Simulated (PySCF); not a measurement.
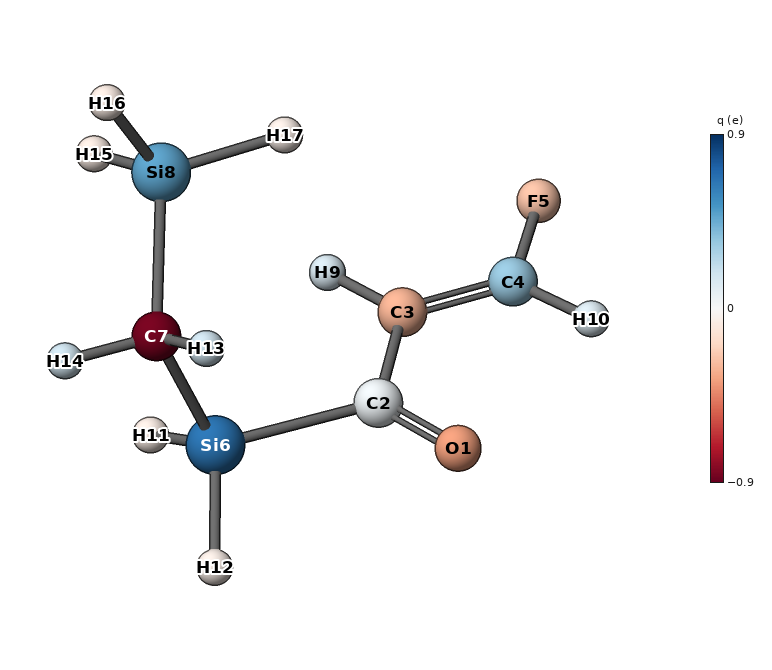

Atoms are coloured by their Mulliken charges. The computed structure is the end point of a GFN2-xTB optimisation. No frequency run is at hand to confirm it as a minimum. Level of theory: PBE0/pcSseg-1, gas phase (PySCF 2.14.0).

Q: Which atom carries the highest charge (most positive or least negative)?

A: Si6 (0.65 e).

Q: And the lowest?

A: C7 (−0.86 e).

Give the Mulliken charges atom by atom.

```tsv
atom	value (e)
O1	−0.37
C2	0.04
C3	−0.31
C4	0.34
F5	−0.26
Si6	0.65
C7	−0.86
Si8	0.47
H9	0.14
H10	0.12
H11	−0.07
H12	−0.06
H13	0.18
H14	0.18
H15	−0.08
H16	−0.07
H17	−0.06
```

Mulliken values depend strongly on the basis set and can even reverse the polarity of a bond. The geometry is semi-empirical. Around Si such bond lengths and angles can be off by a tenth of an ångström or more and by several degrees, and values that hang on the shape move with them.

Time and hardware: the PBE0/pcSseg-1 NMR shielding run behind this (17 atoms in its input) took 92 s (wall time) on one thread of Intel Xeon at 2.5 GHz, with a peak memory of 0.87 GiB. The host was shared with other jobs, which can slow a run.
